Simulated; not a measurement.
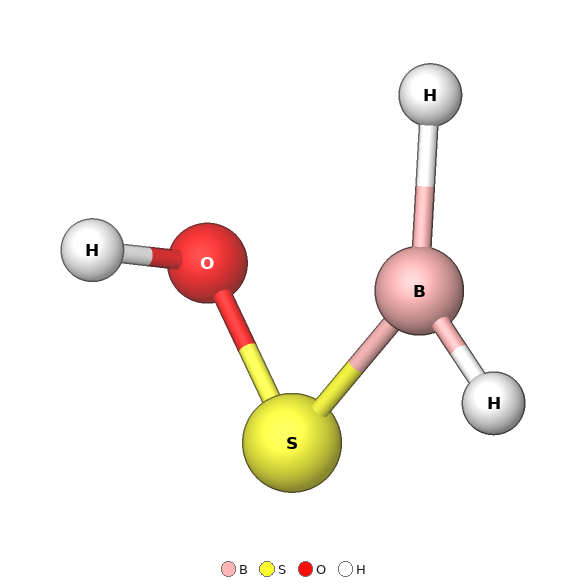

The picture shows the input geometry.

Input:

```yaml
crystal:
  periodic: [false, false, false]
  atoms:
    - {symbol: B, position_ang: [-0.622307, 0.060764, -0.402815]}
    - {symbol: S, position_ang: [0.285302, -1.020944, 0.015614]}
    - {symbol: O, position_ang: [0.712030, -0.039550, 0.998531]}
    - {symbol: H, position_ang: [-1.027197, -0.552108, -1.070149]}
    - {symbol: H, position_ang: [-0.815087, 1.277166, -0.039782]}
    - {symbol: H, position_ang: [1.467258, 0.274672, 0.498601]}
basis:
  gaussian: {orbitals: def2-SVP}
hamiltonian: {xc: pbe, dispersion: d4}
relax: {f_tol: 0.03, max_steps: 250}
```

Command:

```sh
dft run in.yaml --threads 2 --pin off --events-out ev --progress --plain --max-ram 4352MiB
```

Output (its end):

```
676 factors; their error is unknown
mean field -13593.36392840 eV, -499.5469104558 hartree, gradient 6.0e-5 eV, S^2 0.000000; 1 other end points of the search recorded, 0 dependent functions left out
the calculation of the forces begins
reference -13593.36395468 eV, -499.5469114215 hartree; 16, 16 occupied and 45, 45 virtual orbitals, 676 factors
Total energy: -13593.44998161 eV, -499.5500728528 hartree
Atom 0 at    -0.856907     0.046950    -0.576099 Å, force    -0.003310     0.014109    -0.000321 eV/Å
Atom 1 at     0.343764    -1.022189     0.114053 Å, force     0.001235    -0.010957     0.001395 eV/Å
Atom 2 at     1.174304    -0.124371     1.305992 Å, force    -0.003647    -0.000392    -0.002965 eV/Å
Atom 3 at    -1.541877    -0.495991    -1.420589 Å, force    -0.002648    -0.005041    -0.002429 eV/Å
Atom 4 at    -0.970507     1.205833    -0.243884 Å, force     0.000944    -0.003085     0.000746 eV/Å
Atom 5 at     1.851221     0.389769     0.820526 Å, force     0.007426     0.005365     0.003574 eV/Å
Dipole moment:     0.220073     0.118438    -0.188764 e Å
```

Run time: the run behind this (6 atoms in its input) took 7 s (wall time) on 2 threads of Arm Neoverse V2. The host was shared, so the time is rough. The program was a development build.
